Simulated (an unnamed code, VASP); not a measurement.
# Cross-check of Hf between VASP and the unnamed code

Aim: how closely do two programs agree when they are given the same cell, functional and k mesh?

Calculated with the unnamed code; plane waves, with VASP 6.6.1 beside it; relaxation of cell and atoms at PBE.

## Step 1: The starting structure

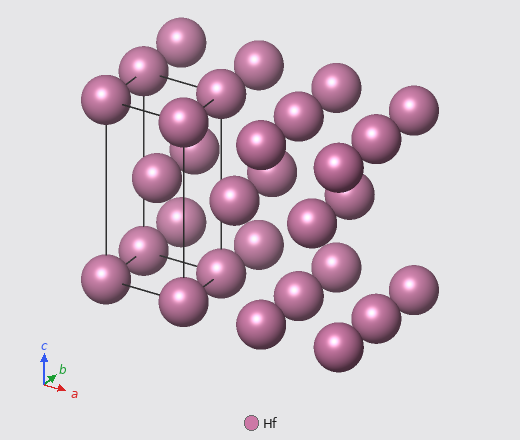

The starting structure, seen slightly off an axis (hafnium pink). 3×2×1 cells are drawn. Some periodic images of atoms are drawn too.

Coordinates:

```cif
data_structure
_symmetry_space_group_name_H-M 'P 1'
_symmetry_Int_Tables_number 1
_cell_length_a 3.2000
_cell_length_b 3.2000
_cell_length_c 5.0624
_cell_angle_alpha 90.000
_cell_angle_beta 90.000
_cell_angle_gamma 120.000
_cell_volume 44.89
loop_
_atom_site_label
_atom_site_type_symbol
_atom_site_fract_x
_atom_site_fract_y
_atom_site_fract_z
_atom_site_occupancy
Hf1 Hf 0.00000 0.00000 0.00000 1
Hf2 Hf 0.33333 0.66667 0.50000 1
```

## Step 2: VASP: relaxation of cell and atoms, PBE

The relaxed volume is the usual yardstick between codes: its relative difference is about their pressure difference at one cell divided by the bulk modulus.

Lines of VASP's logs that name or quote its potential files are left out.

Input file INCAR:

```
SYSTEM = Hf
PREC = Accurate
ENCUT = 420
EDIFF = 1E-06
NELM = 120
ISMEAR = 1
SIGMA = 0.15
LREAL = .FALSE.
ALGO = Normal
GGA = PE
NBANDS = 10
LASPH = .TRUE.
LORBIT = 11
LWAVE = .FALSE.
LCHARG = .FALSE.
KPAR = 4
IBRION = 2
NSW = 30
ISIF = 3
EDIFFG = -0.01
POTIM = 0.4
```

Input file POSCAR:

```
Hf
1.0
    3.2000000000      0.0000000000      0.0000000000
   -1.6000000000      2.7712812921      0.0000000000
    0.0000000000      0.0000000000      5.0624000000
Hf
2
Direct
    0.0000000000      0.0000000000      0.0000000000
    0.3333333333      0.6666666667      0.5000000000
```

Input file KPOINTS:

```
Automatic mesh
0
Gamma
14 14 8
0 0 0
```

The projector-augmented-wave data sets are Hf (PBE family, release 64).

Started as:

```
mpirun -np 4 vasp_std
```

Numbers of over 12 decimals in the logs are rounded to 6 here.

Log:

```text
[banner, memory and clock lines left out]
running    4 mpi-ranks, on    1 nodes
 distrk:  each k-point on    1 cores,    4 groups
 distr:  one band on    1 cores,    1 groups

 POSCAR found type information on POSCAR Hf
 POSCAR found :  1 types and       2 ions
 LDA part: xc-table for (Slater+PW92), standard interpolation
 POSCAR, INCAR and KPOINTS ok, starting setup
 FFT: planning ... GRIDC
 FFT: planning ... GRID_SOFT
 FFT: planning ... GRID
 WAVECAR not read
 entering main loop
       N       E                     dE             d eps       ncg     rms          rms(c)
DAV:   1    -0.366473411433E+01   -0.36647E+01   -0.26164E+03  2400   0.524E+02
DAV:   2    -0.201855697015E+02   -0.16521E+02   -0.16107E+02  3912   0.713E+01
DAV:   3    -0.206740719659E+02   -0.48850E+00   -0.48233E+00  3320   0.110E+01
DAV:   4    -0.206781906674E+02   -0.41187E-02   -0.41153E-02  3628   0.104E+00
DAV:   5    -0.206782074090E+02   -0.16742E-04   -0.16739E-04  3236   0.541E-02    0.124E+01
DAV:   6    -0.201877618031E+02    0.49045E+00   -0.22825E-01  2874   0.254E+00    0.622E+00
DAV:   7    -0.199184129880E+02    0.26935E+00   -0.40536E-01  2778   0.322E+00    0.627E-01
DAV:   8    -0.199145029301E+02    0.39101E-02   -0.50448E-03  3444   0.320E-01    0.951E-02
DAV:   9    -0.199142556893E+02    0.24724E-03   -0.53220E-04  3106   0.114E-01    0.327E-02
DAV:  10    -0.199142594046E+02   -0.37154E-05   -0.56120E-06  3708   0.115E-02    0.952E-03
DAV:  11    -0.199142597219E+02   -0.31722E-06   -0.20897E-07  1920   0.270E-03
   1 F= -.19914260E+02 E0= -.19915486E+02  d E =-.199143E+02
[...]
2 F= -.19914725E+02 E0= -.19916051E+02  d E =-.464796E-03
[...]
3 F= -.19915439E+02 E0= -.19916729E+02  d E =-.117969E-02
[...]
4 F= -.19915439E+02 E0= -.19916728E+02  d E =-.117958E-02
 curvature:  -0.28 expect dE=-0.172E-04 dE for cont linesearch -0.626E-07
 ZBRENT: accuracy reached
 trial: gam= 0.00750 g(F)=  0.290E-52 g(S)=  0.613E-04 ort = 0.304E-04 (trialstep = 0.911E+00)
 search vector abs. value=  0.620E-04
 bond charge predicted
       N       E                     dE             d eps       ncg     rms          rms(c)
DAV:   1    -0.199154808266E+02   -0.41338E-04   -0.13351E-03  2436   0.220E-01    0.106E-02
DAV:   2    -0.199154781873E+02    0.26393E-05   -0.77641E-06  3800   0.147E-02    0.584E-03
DAV:   3    -0.199154769531E+02    0.12342E-05   -0.31269E-06  2620   0.630E-03    0.954E-04
DAV:   4    -0.199154769627E+02   -0.96064E-08   -0.84534E-08  1474   0.160E-03
   5 F= -.19915477E+02 E0= -.19916774E+02  d E =-.376618E-04
 trial-energy change:   -0.000038  1 .order   -0.000038   -0.000056   -0.000020
 step:   1.4260(harm=  1.4260)  dis= 0.00000  next Energy=   -19.915483 (dE=-0.439E-04)
 reached required accuracy - stopping structural energy minimisation
```

Parts of OUTCAR (step 2):

```text
ion  position               nearest neighbor table
   1  0.000  0.000  0.000-   2 3.13   2 3.13   2 3.13   2 3.13   2 3.13   2 3.13
   2  0.333  0.667  0.500-   1 3.13   1 3.13   1 3.13   1 3.13   1 3.13   1 3.13

  LATTYP: Found a hexagonal cell.
 ALAT       =     3.2000000000
 C/A-ratio  =     1.5820000000

 Subroutine GETGRP returns: Found 24 space group operations
 (whereof 12 operations were pure point group operations)

The static configuration has the point symmetry D_3h.
 The point group associated with its full space group is D_6h.

 Found    120 irreducible k-points:

   k-points           NKPTS =    120   k-points in BZ     NKDIM =    120   number of bands    NBANDS=     10

   dimension x,y,z NGX =    24 NGY =   24 NGZ =   36
   dimension x,y,z NGXF=    48 NGYF=   48 NGZF=   72

   ENCUT  =  420.0 eV  30.87 Ry    5.56 a.u.   5.35  5.35  8.46*2*pi/ulx,y,z

   NELECT =       8.0000    total number of electrons

 k-points in reciprocal lattice and weights: Automatic mesh
   0.00000000  0.00000000  0.00000000       0.001
   0.07142857  0.00000000  0.00000000       0.004
   0.14285714  0.00000000  0.00000000       0.004
   0.21428571  0.00000000  0.00000000       0.004
   0.28571429  0.00000000  0.00000000       0.004
   0.35714286  0.00000000  0.00000000       0.004
   0.42857143  0.00000000  0.00000000       0.004
   0.50000000  0.00000000  0.00000000       0.002
   0.07142857  0.07142857  0.00000000       0.004
[...]
0.28571429  0.28571429  0.50000000       0.004
   0.35714286  0.28571429  0.50000000       0.004

 average (electrostatic) potential at core
       1 -35.8430       2 -35.8430

 E-fermi :   5.2887

 k-point     1 :       0.0000    0.0000    0.0000
  band No.  band energies     occupation
      1      -2.1028      2.00000
      2       1.5735      2.00000
      3       5.9511     -0.00000
      4       6.4565     -0.00000
      5       6.4565     -0.00000
      6       6.7641     -0.00000
      7       7.2883     -0.00000
    ...

 k-point     2 :       0.0714    0.0000    0.0000
  band No.  band energies     occupation
      1      -1.9507      2.00000
      2       1.7252      2.00000
      3       5.7414     -0.00017
      4       6.0535     -0.00000
      5       6.6021     -0.00000
      6       7.0539     -0.00000
      7       7.1412     -0.00000
    ...

 k-point     3 :       0.1429    0.0000    0.0000
  band No.  band energies     occupation
      1      -1.5093      2.00000
      2       2.1452      2.00000
      3       5.2091      1.77319
      4       5.4544     -0.06567
      5       6.6848     -0.00000
      6       7.0333     -0.00000
      7       7.3107     -0.00000
      8       7.3973     -0.00000
    ...

  Total        0.0086412      0.0086412     -0.0162977      0.0000000      0.0000000      0.0000000
  in kB        0.3109299      0.3109299     -0.5864270      0.0000000      0.0000000      0.0000000
  external PRESSURE =       0.0118109 kB  Pullay stress =       0.0000000 kB

  energy-cutoff  :      420.00
  volume of cell :       44.53
      direct lattice vectors                 reciprocal lattice vectors
     3.193981166 -0.000000000 -0.000000000     0.313088884  0.180761952  0.000000000
    -1.596990583  2.766068829 -0.000000000     0.000000000  0.361523903 -0.000000000
    -0.000000000  0.000000000  5.039972936     0.000000000  0.000000000  0.198413764

 POSITION                                       TOTAL-FORCE (eV/Angst)
 -----------------------------------------------------------------------------------
     -0.00000      0.00000      5.03997        -0.000000      0.000000      0.000000
     -0.00000      1.84405      2.51999         0.000000     -0.000000     -0.000000
 -----------------------------------------------------------------------------------
    total drift:                               -0.000000      0.000000     -0.000000

  FREE ENERGIE OF THE ION-ELECTRON SYSTEM (eV)
  ---------------------------------------------------
  free  energy   TOTEN  =       -19.9154769627 eV

  energy  without entropy=      -19.9193687096  energy(sigma->0) =      -19.91677421

 reached required accuracy - stopping structural energy minimisation

 total charge
# of ion       s       p       d       tot
------------------------------------------
    1        0.615   0.485   1.986   3.086
    2        0.615   0.485   1.986   3.086
--------------------------------------------------
tot          1.230   0.970   3.973   6.173

[... 3 further parts left out ...]
```

CONTCAR:

```
Hf
   1.00000000000000
     3.1939811659758468   -0.0000000000000000   -0.0000000000000000
    -1.5969905829879234    2.7660688289339790   -0.0000000000000000
    -0.0000000000000000    0.0000000000000000    5.0399729359906740
  Hf
     2
Direct
     0.0000000000000000    0.0000000000000000    1.0000000000000000
     0.3333333332999970    0.6666666667000030    0.5000000000000000
```

## Step 3: unnamed code: relaxation of cell and atoms, PBE

The unnamed code runs on its default PAW (the set named soft_2) files.

The same cell, functional, mesh and smearing now go to the unnamed code, which takes its cutoff from its data sets.

Input file input.yaml:

```yaml
crystal:
  lattice:
    - [3.2, 0.0, 0.0]
    - [-1.6, 2.7712812921, 0.0]
    - [0.0, 0.0, 5.0624]
  atoms:
    - { symbol: Hf, position: [0.0, 0.0, 0.0] }
    - { symbol: Hf, position: [0.3333333333, 0.6666666667, 0.5] }
hamiltonian:
  xc: pbe
  pseudopotentials: { kind: paw }
kpoints:
  mp_grid: { grid: [14, 14, 8] }
scf:
  occupations: { method: methfessel_paxton, width: 0.15 }
relax:
  f_tol: 0.01
  max_steps: 60
  cell: { stress_tol: 0.05 }
output:
  forces: true
  stress: true
```

Started as:

```
dft run input.yaml --threads 4 --pin off --max-ram 9216MiB --backend cpu --events-out ev --progress --plain --runs-dir out
```

Log:

```text
Engine: dft, aarch64-unknown-linux-gnu
Pseudopotentials: kind: paw
Pseudopotential: Hf, paw, valence charge 26, recommended cutoff 420 eV (normal), Hf.paw
Functional definition: PBE
  parameter kappa = 0.804
  parameter beta = 0.066725
  exchange = pbe_x(kappa = kappa, mu = beta*pi^2/3)
  correlation = pbe_c(beta = beta)
Crystal: 2 atoms, lattice volume = 44.894 Å³
Basis set: ecut = 420 eV, 881 PW (Γ), exchange–correlation on 48×48×72 points (8 copies of the dense FFT grid, shifted against one another)
Bands: 32, of which v1, the nominal top of the filled ones, is band 26 counted from 1 (25 counted from 0)
Symmetry: 24 space group operations
Space group: P63/mmc (ITA 194), of the structure as read, at distance tolerance 3.6e-5 Å
k-points: 120 of 1568
Non-local potential: Hf, projectors of the file, l = 0: 3, l = 1: 2, l = 2: 2, l = 3: 3
PAW form: soft (Blöchl's): semilocal exchange-correlation on the pseudo side does not see the compensation charge
PAW one-centre angular grid: Hf, 590 points (default); XC on 64 Gauss nodes
Initial density: superposition of atomic densities (neutral atoms: chi_scale 0, normalization atom), corrected by the library's trained network
Initial wavefunctions: pseudopotential atomic-orbital guess
Functional: x = pbe(κ = 0.804, μ = 0.219515), c = pbe(β = 0.066725)
SCF iter   1: F=—  HF=-31442.724898 eV  |F-HF|=—  |Δ(HF+E_count)|=         —  Δρ=3.18e-3  dr2=2.38e-3  ethr=1.77e-3  ⟨swp⟩=4.2  Hψ=12512  notcnv=0
preconditioner: auto → Kerker (q_TF=auto, 2.796 Å⁻¹)  [metal: Δε(μ)=0.026 eV  Ē_g=17.564 eV  σ=0.150 eV  W_gap=0.14  n_scr=22 (ndim 8)  ℏωp=38.4 eV  f_vac=0.000  D(μ)=1.05/eV (n_scr^D=2)]
SCF iter   2: F=—  HF=-31442.725154 eV  |F-HF|=—  |Δ(HF+E_count)|=   2.56e-4  S|Δr|=    0.00e0  Δρ=1.99e-3  dr2=1.03e-3  ethr=4.57e-6  ⟨swp⟩=2.1  Hψ=5816  notcnv=0
SCF iter   3: F=—  HF=-31442.725340 eV  |F-HF|=—  |Δ(HF+E_count)|=   1.87e-4  S|Δr|=    0.00e0  Δρ=3.33e-4  dr2=4.57e-5  ethr=1.98e-6  ⟨swp⟩=3.0  Hψ=6868  notcnv=0
SCF iter   4: F=—  HF=-31442.725339 eV  |F-HF|=—  |Δ(HF+E_count)|=   1.16e-6  S|Δr|=    0.00e0  Δρ=1.87e-4  dr2=9.68e-6  ethr=8.79e-8  ⟨swp⟩=2.0  Hψ=6858  notcnv=0
SCF iter   5: F=—  HF=-31442.725337 eV  |F-HF|=—  |Δ(HF+E_count)|=   2.65e-6  S|Δr|=    0.00e0  Δρ=5.47e-5  dr2=7.76e-7  ethr=1.86e-8  ⟨swp⟩=2.0  Hψ=5887  notcnv=0
SCF iter   6: F=-31442.725337 eV  HF=-31442.725337 eV  |F-HF|=2.39e-9  |Δ(HF+E_count)|=   3.86e-7  S|Δr|=    0.00e0  Δρ=1.36e-5  dr2=4.86e-8  ethr=1.92e-10  ⟨swp⟩=3.9  Hψ=18651  notcnv=0
SCF 1 converged in 6 iterations: F = -31442.725337 eV  dr2 = 4.86e-8
  greatest PAW one-centre occupation: 0.998 electrons in one spin orbital (limit 2), on the Hf atom at site 1 (counted from 0), in its partial waves of l = 0
relax step   1: F+E_penalty+E_count = -31442.72533701 eV  Δ(F+E_penalty+E_count) = +0.000e0 eV  max|allowed force component| = 1.850e-17 eV/Å  Δτ_max = 0.0000 Å  P = +0.350 GPa  Ω = 44.894 Å³  (6 SCF iters, dr2 threshold 1.00e-7 eV, accepted)
[...]
relax step   2: F+E_penalty+E_count = -31442.72510113 eV  Δ(F+E_penalty+E_count) = +2.359e-4 eV  max|allowed force component| = 3.701e-16 eV/Å  Δτ_max = 0.0000 Å  P = -0.494 GPa  Ω = 45.250 Å³  energy of the carried Pulay correction = -9.955e-5 eV  (5 SCF iters, dr2 threshold 2.00e-7 eV, rejected (line search))
[...]
relax step   3: F+E_penalty+E_count = -31442.72548488 eV  Δ(F+E_penalty+E_count) = -1.479e-4 eV  max|allowed force component| = 5.829e-16 eV/Å  Δτ_max = 0.0000 Å  P = -0.007 GPa  Ω = 45.044 Å³  energy of the carried Pulay correction = -4.195e-5 eV  (7 SCF iters, accepted)
[...]
relax step   4: F+E_penalty+E_count = -31442.72552794 eV  Δ(F+E_penalty+E_count) = -4.307e-5 eV  max|allowed force component| = 5.921e-16 eV/Å  Δτ_max = 0.0000 Å  P = -0.007 GPa  Ω = 45.044 Å³  stress off target by 2.20e-2 GPa  SCF on the basis re-selected at this cell (its energy is not comparable with the rows above)  (4 SCF iters)
basis re-selected at this cell: Δ(F+E_penalty+E_count) = -4.307e-5 eV, ΔP = -0.000 GPa vs the last step (what re-selecting the basis moved, of the pressure what is left beyond the Pulay correction that the steps carried, after the strain that the cell walked since its last selection, with what the two solves' SCF thresholds leave and, on support functions, any second-order correction that the steps lacked; it is no m [...]
SCF converged after 4 iterations
Stability not checked: this state was not tested for a lower state beside it, because cold or Methfessel-Paxton smearing, or corrected tetrahedra, fill the levels in a way that the test cannot read (fill_not_monotonic; see scf.lower_state_search)
Free energy (F): -31442.725528 eV
Harris-Foulkes:  -31442.725528 eV  (|F-HF|=0.00e0)
Internal energy: -31442.729212 eV  (E = F + TS)
E sigma→0 (E₀):  -31442.726449 eV
Entropy (-TS):   0.003684 eV (1.842 meV/atom)
Fermi energy:    19.770777 eV
--- Per-component energies (eV) ---
  E_band       = 64.161708
  E_kinetic    = 847.946822
  E_local      = -10178.442751  (includes V_loc(G=0)·N_el)
  E_nonlocal   = -2488.741977
  E_hartree    = 4785.841364
  E_xc         = -600.148683
  E_vxc        = -532.279939  (∫ρ·V_xc dr)
  E_paw        = -13855.532029  (= ΣΔE_a)
  E_vpaw       = 2843.997136  (= ΣTr[D̂ρ^β])
  E_aug_tail   = -0.000002  (compensation charges beyond the density's cutoff)
  E_ewald      = -9953.651956
  E_smearing   = 0.003684  (= −TS)
  E_closure    = 0.000000  (closes the sum)
  Σ components = -31442.725528   (vs F -31442.725528, Δ=0.00e0)
--- Forces (eV/Å), atoms counted from 1 ---
  atom   1  Hf    -0.00000000     0.00000000     0.00000000
  atom   2  Hf    -0.00000000    -0.00000000     0.00000000
  max |Σ_I F_I| component: 5.55e-17 eV/Å
--- Stress (GPa, compression-positive) ---
        0.000672       0.000000       0.000000
        0.000000       0.000672       0.000000
        0.000000       0.000000      -0.022009
  P = ⅓ Tr σ = -0.0069 GPa (-0.069 kbar)
--- Relaxed structure (3 steps of the walk, 2 accepted, 1 SCFs on fresh bases) ---
  F+E_penalty+E_count = -31442.72552794 eV   max|allowed force component| = 5.921e-16 eV/Å   (the final SCF, on the basis selected at the relaxed cell)
  cell:  # Å, volume = 45.0435 Å³
    - [3.205117, 0, 0.0]
    - [-1.602558, 2.775712, 0]
    - [0.0, 0, 5.063069]
  atoms:
    - { symbol: Hf, position: [9.25185853962002e-18, -5.0885221963063406e-17, 0] }
    - { symbol: Hf, position: [0.333333, 0.666667, 0.5] }
```

Elapsed: 15 s, on 4 threads of Arm Neoverse N1, shared host; peak memory 0.43 GiB; 55 s of CPU time.

## Step 4: Differences

Known differences besides the PAW data sets themselves: both relaxations stop at a tolerance, which leaves soft axes loose, and VASP keeps its plane-wave basis; the data sets hold 52 valence electrons in the unnamed code (default PAW (the set named soft_2) files) and 8 in VASP; the unnamed code adds a Pulay correction to the stress that steers its cell, VASP none. Total energies have different zeros and are not compared.

The two programs side by side:

| quantity | unnamed code | VASP | difference |
| --- | --- | --- | --- |
| volume (Å³) | 45.04 | 44.53 | +1.16 % |
| edge a after relaxation, in the typed setting (Å) | 3.205 | 3.194 | +0.35 % |
| edge c after relaxation, in the typed setting (Å) | 5.063 | 5.040 | +0.46 % |

The walks stopped with -0.01 GPa left in the unnamed code and 0.00 GPa in VASP; each walk ends within a tolerance, so the volume difference is uncertain by about these residues over the bulk modulus, most in soft cells.

## Step 5: What came out

```yaml
difference_in_volume_relaxation_of_cell_and_atoms_pbe: 1.2 %
```

**Reading.** The difference in volume is 1.2 % (relaxation of cell and atoms, PBE), at about the 1.2 % picked in this series as the mark of a large difference, as far as the stopping tolerances let one tell. How closely two codes agree says nothing of how well the functional describes the real material.

[Lines on the potential files, build, host, timing and source positions are cut from VASP's logs without a mark.]

[Logs are printed without paths, hosts, clocks, repeated set-up lines and the standing remarks that a program may print on its own settings, such as how far it seeks lower states.]

[Hosts, paths, dates, database ids (printed as entryN), source tags and the programs' standing remarks are cut or masked in the printed files.]
